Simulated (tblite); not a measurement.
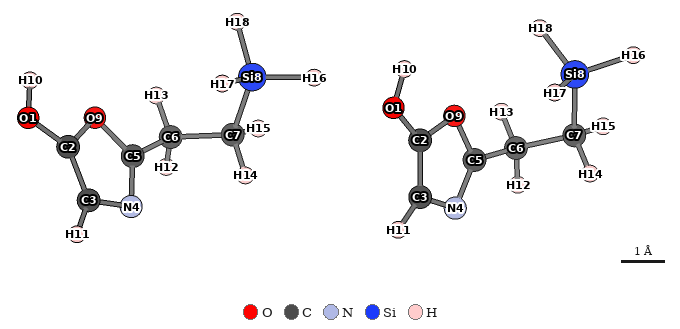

Two geometries of C₅H₉NO₂Si, drawn at one scale. One is the start of a relaxation, the other its converged end. The picture is a ball-and-stick view, seen from a free direction.

Theory: GFN2-xTB geometry optimisation, gas phase (tblite 0.8.0). 

Which geometry has the lower energy?

Answer. The right one is the relaxed one. The energy falls by 22.1 kJ/mol in 160 geometry steps. The largest move after the best rigid fit is that of H10, 1.03 Å. By element the largest moves are H 1.03 Å, O 0.70 Å, N 0.53 Å, Si 0.43 Å, C 0.33 Å. Near-neighbour distances that change, for instance: N4–C5 1.333 → 1.288 Å, C7–Si8 1.873 → 1.906 Å, Si8–H18 1.486 → 1.464 Å, Si8–H16 1.485 → 1.464 Å. Among the angles between lasting bonds that change: C2–O1–H10 103.3° → 109.0°, O1–C2–O9 114.5° → 119.3°, O1–C2–C3 135.7° → 132.2°. Among other motions, torsion angles change about C5–C6 by about 35°. The run took 0.75 s on 1 thread of AMD EPYC 9B45, with other jobs on the host.
